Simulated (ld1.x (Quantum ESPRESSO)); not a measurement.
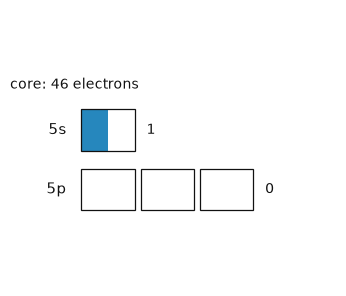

**Figure 1.** The valence shells of the reference configuration: a box for each of the 2l + 1 orbitals, shaded by the share of the shell that is filled, with the electron count at the right.

# Sn: pseudopotential generation

Tin (Sn, Z = 50), core [Kr] 4d10, reference valence 5s1 5p0 (an ion of charge +3), valence charge 4. Level asked for: PAW potential, PBE, scalar-relativistic, made with ld1.x (Quantum ESPRESSO) 7.5.

### Input file
```
 &input
   title='Sn', zed=50., rel=1, dft='PBE', iswitch=3,
   config='[Kr] 4d10 5s1 5p0',
   nld=2, rlderiv=2.35, eminld=-5.0, emaxld=5.0, deld=0.02
 /
 &inputp
   pseudotype=3, lpaw=.true., tm=.true., lloc=-1, rcloc=1.95,
   nlcc=.true., new_core_ps=.true., rcore=1.65,
   which_augfun='BESSEL', rmatch_augfun=1.85,
   file_pseudopw='Sn.UPF', file_wfcaegen='ae.wfc', file_wfcncgen='nc.wfc', file_beta='beta', file_chi='chi', file_wfcusgen='us.wfc'
 /
4
5S  1  0   1.00   0.00  2.05  2.15  0.0
5S  1  0   0.00   0.75  2.05  2.15  0.0
5P  2  1   0.00   0.00  1.70  1.90  0.0
5P  2  1   0.00   2.10  1.70  1.90  0.0
 &test
   configts(1)='5s1 5p0'
 /
```

Hardware: 1 CPU thread, shared host.

Run as:
```bash
ld1.x < Sn.in > Sn.out
```

### The program's output
```
     Program LD1 v.7.5
     --------------------------- All-electron run ----------------------------

     Sn
     scalar relativistic calculation

     atomic number is 50.00
     dft =PBE   lsd =0 sic =0 latt =0  beta=0.20 tr2=1.0E-14
     Exchange-correlation= PBE
                           (   1   4   3   4   0   0   0)
     mesh =1243 r(mesh) = 100.78374 a.u. xmin = -7.00 dx = 0.01250
     1 Ry =  13.60569312 eV, c = 137.03599908

     n l     nl                  e(Ry)          e(Ha)          e(eV)
     1 0     1S 1( 2.00)     -2134.7126     -1067.3563    -29044.2440
     2 0     2S 1( 2.00)      -324.1140      -162.0570     -4409.7950
     2 1     2P 1( 6.00)      -291.1768      -145.5884     -3961.6621
     3 0     3S 1( 2.00)       -64.3031       -32.1516      -874.8884
     3 1     3P 1( 6.00)       -53.5401       -26.7700      -728.4502
     4 0     4S 1( 2.00)       -12.0126        -6.0063      -163.4392
     4 1     4P 1( 6.00)        -8.7600        -4.3800      -119.1860
     3 2     3D 1(10.00)       -36.9739       -18.4869      -503.0551
     4 2     4D 1(10.00)        -4.0471        -2.0235       -55.0631
     5 0     5S 1( 1.00)        -2.6431        -1.3216       -35.9614
     5 1     5P 1( 0.00)        -1.9696        -0.9848       -26.7981

     final scf error:  1.1E-15 reached in  22 iterations

     Etot =  -12350.603760 Ry,   -6175.301880 Ha, -168038.524645 eV

     Ekin =   12895.374589 Ry,    6447.687295 Ha,  175450.509369 eV
     Encl =  -29764.581110 Ry,  -14882.290555 Ha, -404967.756523 eV
     Eh   =    4846.613800 Ry,    2423.306900 Ha,   65941.540048 eV
     Exc  =    -328.011039 Ry,    -164.005520 Ha,   -4462.817539 eV

     normalization and overlap integrals

     s(1S/1S) =  1.000000  <r> =   0.0291  <r2> =    0.0011  r(max) =   0.0188
     s(2S/2S) =  1.000000  <r> =   0.1255  <r2> =    0.0186  r(max) =   0.1054
     s(2P/2P) =  1.000000  <r> =   0.1096  <r2> =    0.0147  r(max) =   0.0853
     s(3S/3S) =  1.000000  <r> =   0.3393  <r2> =    0.1316  r(max) =   0.3090
     s(3P/3P) =  1.000000  <r> =   0.3377  <r2> =    0.1323  r(max) =   0.3013
     s(4S/4S) =  1.000000  <r> =   0.8183  <r2> =    0.7575  r(max) =   0.7412
     s(4P/4P) =  1.000000  <r> =   0.8847  <r2> =    0.8939  r(max) =   0.7890
     s(3D/3D) =  1.000000  <r> =   0.3146  <r2> =    0.1175  r(max) =   0.2498
     s(4D/4D) =  1.000000  <r> =   1.0806  <r2> =    1.3775  r(max) =   0.8829
     s(5S/5S) =  1.000000  <r> =   2.1212  <r2> =    5.0453  r(max) =   1.8926
     s(5P/5P) =  1.000000  <r> =   2.4876  <r2> =    6.9522  r(max) =   2.1989

     ------------------------ End of All-electron run ------------------------

     --------------------- Generating PAW atomic setup --------------------

      Generating local potential from pseudized AE potential:
      Matching radius rcloc =   1.9500

      Local pseudo, rcloc= 1.941 Estimated cut-off energy=     6.11 Ry

      Computing core charge for nlcc:

       r > 1.67 : true rho core
      Core charge pseudized with two Bessel functions
      Integrated core pseudo-charge :  14.71
      Wfc-us  5S rcutus= 2.145  Estimated cut-off energy=    10.22 Ry
      Wfc-us  5S rcutus= 2.145  Estimated cut-off energy=    18.03 Ry
      Wfc-us  5P rcutus= 1.893  Estimated cut-off energy=    19.93 Ry
      Wfc-us  5P rcutus= 1.893  Estimated cut-off energy=    26.65 Ry

     Required augmentation: BESSEL   radius:    1.850000
     Suggested rho cutoff for augmentation:  15.60 Ry

 %%%%%%%%%%%%%%%%%%%%%%%%%%%%%%%%%%%%%%%%%%%%%%%%%%%%%%%%%%%%%%%%%%%%%%%%%%%%%%
     Error in routine new_paw_hamiltonian (1):
     negative rho
 %%%%%%%%%%%%%%%%%%%%%%%%%%%%%%%%%%%%%%%%%%%%%%%%%%%%%%%%%%%%%%%%%%%%%%%%%%%%%%

     stopping ...
```

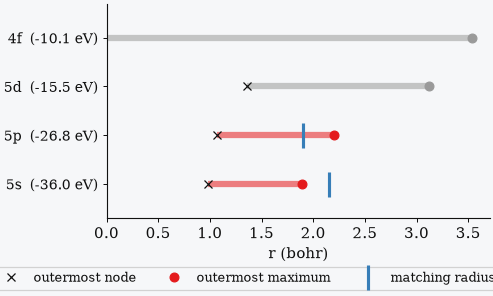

**Figure 2.** Outer shells of the all-electron reference atom: each bar runs from the outermost node (or the nucleus) to the outermost maximum of u(r); the tick is the radius chosen for the pseudo-wave. Shells without a tick have no pseudo-wave of their own. Levels, nodes and maxima are from ld1.x, scalar-relativistic.

- Radii against the shells: 5s: 2.15 bohr, outside the maximum; 5p: 1.90 bohr, between node and maximum.

### What the run reported

- outcome: ended with an error

### What went wrong

The generator stopped with the message “new_paw_hamiltonian: negative rho”. In words: the spherical valence density built from the smooth waves and the augmentation charge turned negative at some radius.

The calculation behind this lasted 0.16 s of wall time on one thread (processor not recorded).
